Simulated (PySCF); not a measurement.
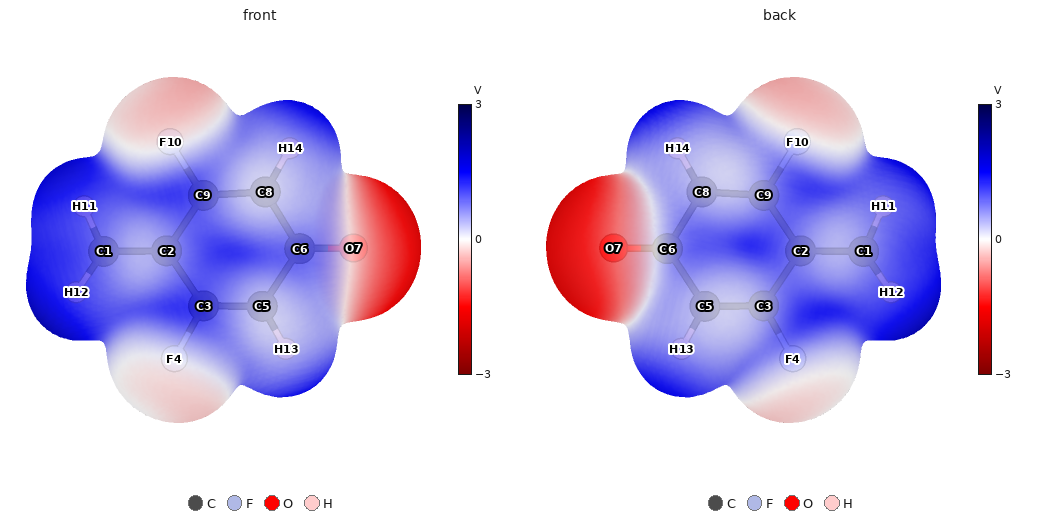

The picture shows: C7H4F2O. The electrostatic potential painted on the density surface at 0.004 e/bohr³, seen from the front and from behind; red is negative and blue positive.

Geometry: GFN2-xTB, MD frame at 250 fs, 200 K.

Level of theory: PBE0/pcSseg-1, SCF density, gas phase, non-relativistic in PySCF.

```xyz
14

C     2.0962   -0.7355   -0.3915
C     0.8264   -0.4219   -0.0217
C     0.2717    0.8938   -0.1322
F     1.1398    1.8565   -0.3632
C    -1.0291    1.1679   -0.0945
C    -2.0281    0.1665    0.3436
O    -3.2012    0.4013    0.4404
C    -1.4516   -1.1472    0.6683
C    -0.1443   -1.3806    0.4116
F     0.3587   -2.6460    0.5799
H     2.3860   -1.7433   -0.1127
H     2.8179   -0.0327   -0.7185
H    -1.3909    2.1478   -0.2930
H    -2.1096   -1.9201    1.0281
```

### Describe the electrostatic potential map.

The most negative region (about −1.8 V) lies over O7, the most positive (about +2.0 V) over H12. O7 is a likely acceptor of a hydrogen bond.

Time and hardware: the PBE0/pcSseg-1 NMR shielding run behind this (14 atoms in its input) took 57 s of wall time on one thread of Arm Neoverse N1, with a peak memory of 0.84 GiB. The host was shared, so the time is rough.
